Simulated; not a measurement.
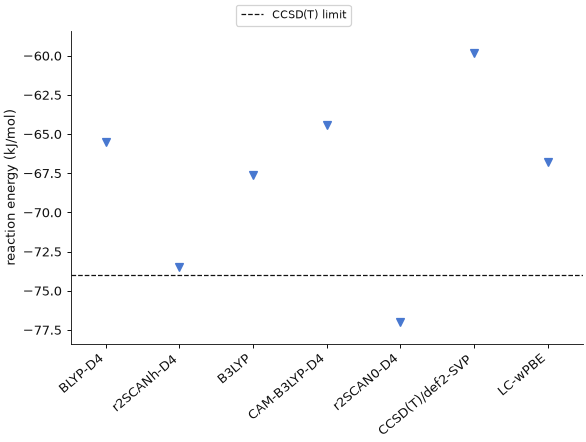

Electronic reaction energy of GaH₂OF ([OH][GaH][F]) + HI (I) → GaHIF ([F][GaH][I]) + H₂O (O) (SMILES in brackets) at several levels (functionals in def2-TZVPP unless a basis is named), isolated molecules at PBE0-D4 triple-zeta geometries, minima by their frequencies, no zero-point or thermal terms. The line is frozen-core CCSD(T) at the basis limit (MP2 extrapolated from triple and quadruple zeta, plus CCSD(T) less MP2 in a smaller set). No dispersion term is added to B3LYP and LC-wPBE. The distance of CCSD(T)/def2-SVP to the limit includes basis error. Core potentials past Kr. The limit lies 8.7 kJ/mol from CCSD(T)/def2-TZVPP, so the line itself is uncertain by a part of that.

Question: Which level comes closest to the line (CCSD(T) limit), and which misses most?

Answer: Closest r2SCANh-D4 (−73.5 kJ/mol), against −74.0 kJ/mol; farthest CCSD(T)/def2-SVP (−59.8 kJ/mol).

Question: What range do the values span, the line included?

Answer: From −77.0 kJ/mol (r2SCAN0-D4) to −59.8 kJ/mol (CCSD(T)/def2-SVP).

Known limits of this run: no scalar relativity up to krypton; outer-core shells are correlated without core-valence functions, which makes the correlated values less sure; spin-orbit coupling is left out, and with I it can shift these values.
